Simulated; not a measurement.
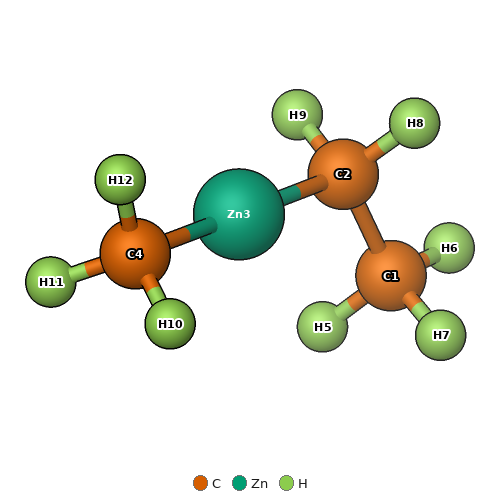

The system is C₃H₈Zn, SMILES C[CH2][Zn][CH3]; the picture shows the reference structure. First axis: bond length C1–C2. Second axis: dihedral H5–C1–C2–Zn3. Nothing is relaxed (all other coordinates rigid). The scan uses an 11 × 11 grid. Points are written as (first, second). Energies are in kcal/mol, from the lowest grid point. The reference is spin-restricted, which grows unreliable where a bond is stretched far. All numbers below come from an electronic-structure code, RKS PBE0-D4/def2-SVP.

Its coordinates:

```
atom    x (Å)    y (Å)    z (Å)
   C  -1.2750   1.5468   0.6596
   C  -0.6493   0.2342   1.1298
  Zn   0.5049  -0.6649  -0.1723
   C   1.6545  -1.5645  -1.4628
   H  -1.9093   1.4095  -0.2317
   H  -1.9144   2.0083   1.4330
   H  -0.5137   2.2981   0.3920
   H  -0.0573   0.4060   2.0474
   H  -1.4421  -0.4757   1.4287
   H   2.3653  -0.8623  -1.9289
   H   1.0676  -2.0263  -2.2738
   H   2.2458  -2.3644  -0.9871
```

Range: bond length C1–C2 from 1.253 to 2.292 Å; dihedral H5–C1–C2–Zn3 from −30 to 150°.

Q: What landscape does the calculation give?

A: The lowest grid point is at (1.565 Å, 60°). The energy also falls towards the edge at (1.565 Å, 150°) (1.4 kcal/mol above the lowest) and (1.565 Å, −30°) (1.4 kcal/mol above the lowest), where a further well may lie outside the range. The highest grid point, (2.292 Å, 114°), lies 65.4 kcal/mol above the lowest.

```
dihedral H5–C1–C2–Zn3 ↓, bond length C1–C2 →  1.253  1.357  1.461  1.565  1.669  1.773  1.877  1.981  2.084  2.188  2.292
                                         150   45.7   15.8    3.3    1.4    5.8   13.7   23.5   34.0   44.6   55.2   65.3
                                         132   49.1   18.1    4.9    2.5    6.6   14.3   23.8   34.2   44.8   55.3   65.4
                                         114   49.8   18.6    5.2    2.7    6.7   14.4   23.9   34.3   44.8   55.4   65.4
                                          96   47.0   16.7    3.9    1.8    6.1   13.9   23.6   34.1   44.7   55.3   65.4
                                          78   43.3   14.1    2.1    0.6    5.2   13.3   23.2   33.8   44.5   55.1   65.3
                                          60   41.6   12.9    1.3    0.0    4.8   13.1   23.0   33.7   44.4   55.1   65.3
                                          42   43.3   14.1    2.1    0.6    5.2   13.3   23.2   33.8   44.5   55.1   65.3
                                          24   47.0   16.7    3.9    1.8    6.1   13.9   23.6   34.1   44.7   55.3   65.4
                                           6   49.8   18.6    5.2    2.7    6.7   14.3   23.9   34.3   44.8   55.4   65.4
                                         −12   49.2   18.2    4.9    2.5    6.6   14.3   23.8   34.2   44.8   55.3   65.4
                                         −30   45.7   15.8    3.3    1.4    5.8   13.7   23.5   34.0   44.6   55.2   65.3
```

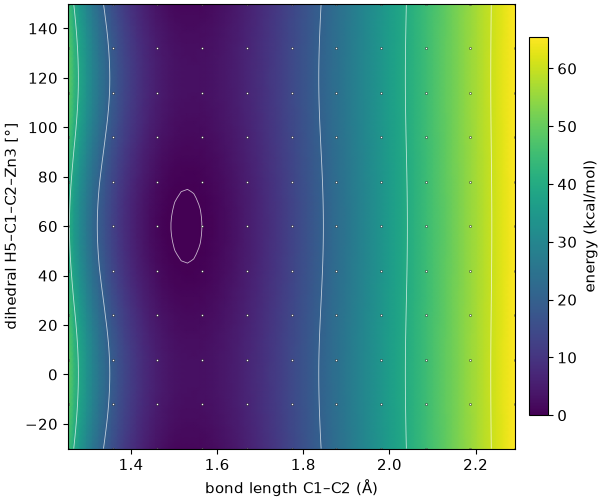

The picture shows a smooth colour map with a few white contour lines, dots at the grid points. Between grid points the surface is interpolated.

Each point was launched as `dft run input.yaml --threads 1 --pin off --max-ram 2560MiB --backend cpu --events-out ev --progress --plain --runs-dir out`. The whole map (121 points run) took 14 min on 1 thread of Arm Neoverse V1, on a shared host.
